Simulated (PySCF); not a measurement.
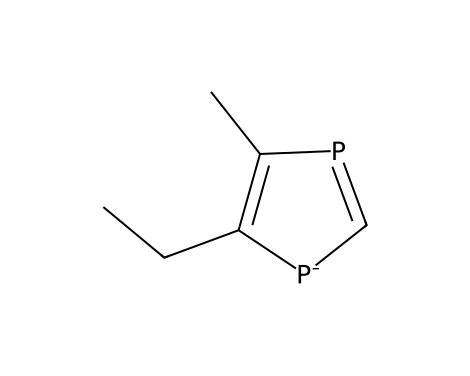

Structural formula above. State: charge −1, singlet. The geometry was computed by an optimisation with GFN2-xTB. No frequency run is at hand to confirm it as a minimum.

What does the molecule look like in three dimensions?

Formula C₆H₉P₂⁻. Its SMILES string is `CCc1[p-]cpc1C`. Independent rings (smallest set): 1 of 5 members, 1 of them aromatic. This geometry has C1 symmetry. Coordination: 3 C tetrahedral; 3 C trigonal planar; 2 P bent.

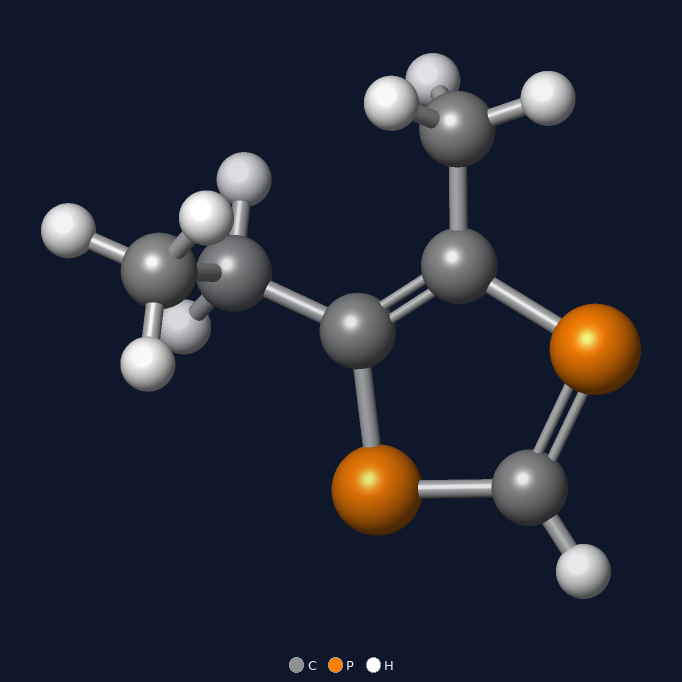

Time and hardware: the TDDFT CAM-B3LYP/def2-SVPD run behind this (17 atoms in its input) took 2.1 min (wall time) on one thread (processor not recorded).
